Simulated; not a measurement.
```
CELL_PARAMETERS angstrom
5.15310 0.00000 0.00000
0.00000 5.15310 0.00000
0.00000 0.00000 10.17785
ATOMIC_POSITIONS crystal
Zr 0.00000 0.00000 0.00000
Pb 0.00000 0.00000 0.50000
I 0.50000 0.50000 0.00000
I 0.50000 0.50000 0.50000
I 0.50000 0.00000 0.21151
I 0.50000 0.00000 0.78849
I 0.00000 0.50000 0.21151
I 0.00000 0.50000 0.78849
```

Space group P4/mmm; a cell that goes back to a database of computed crystals (as listed there, or changed since), not necessarily the ambient phase; started from the AlSiNi6-123 prototype, which need not be the ambient phase.

Level of theory: DFT, r2SCAN+rVV10, plane waves, PAW.

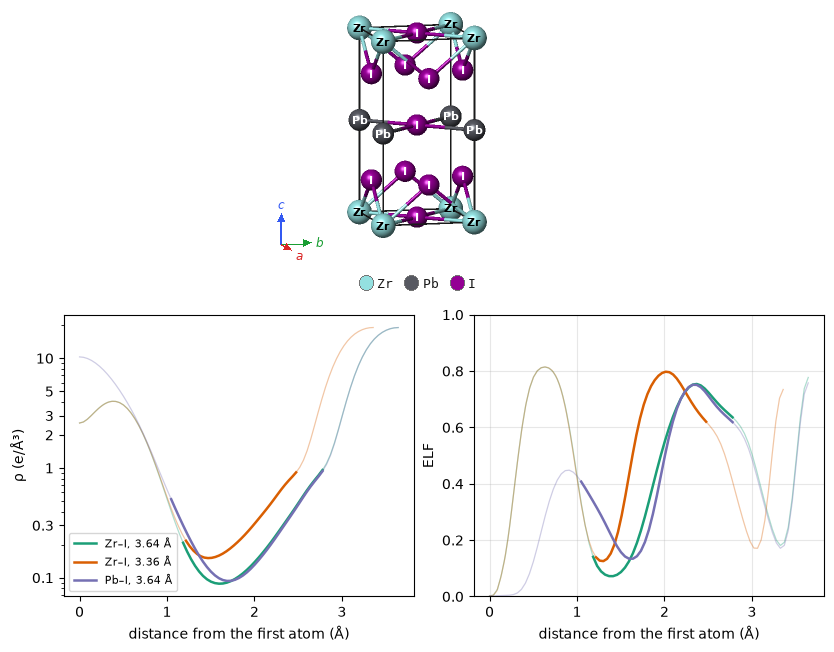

ZrPbI6. Valence pseudo-density and electron localisation function along straight lines between neighbouring atoms. Thin, pale parts lie inside the atomic spheres. The structure is drawn too.

The density is the valence pseudo-density of a PAW calculation; it isn't the true density close to the nuclei.

> Compare the contacts.

Zr–I (3.64 Å): ρ at the midpoint is about 0.1 e/Å³, with its minimum of 0.09 e/Å³ about 1.6 Å from Zr; the ELF peaks at about 0.75 in the valence shell of I, 1.3 Å from its nucleus, and drops to about 0.05 between the two atoms (no localised pair shows between them).
Zr–I (3.36 Å): the density is about 0.17 e/Å³ at the midpoint, with its minimum of 0.15 e/Å³ about 1.5 Å from Zr; the ELF peaks at about 0.80 in the valence shell of I, 1.3 Å from its nucleus, and drops to about 0.15 between the two atoms; no shared electron pair shows on this line.
Pb–I (3.64 Å): ρ at the midpoint is about 0.1 e/Å³; the ELF peaks at about 0.75 in the valence shell of I, 1.3 Å from its nucleus, and drops to about 0.15 between the two atoms.

Timing: the r2SCAN+rVV10 relaxation behind this (8 atoms in its input) took 69 s of wall time on 4 threads of Arm Neoverse V2, with a peak memory of 1.7 GiB. Command: `dft run input.yaml --threads 4 --pin off --max-ram 4608MiB --backend cpu --events-out ev --progress --plain --runs-dir out`. The host was shared, so the time is rough. The program was a development build.
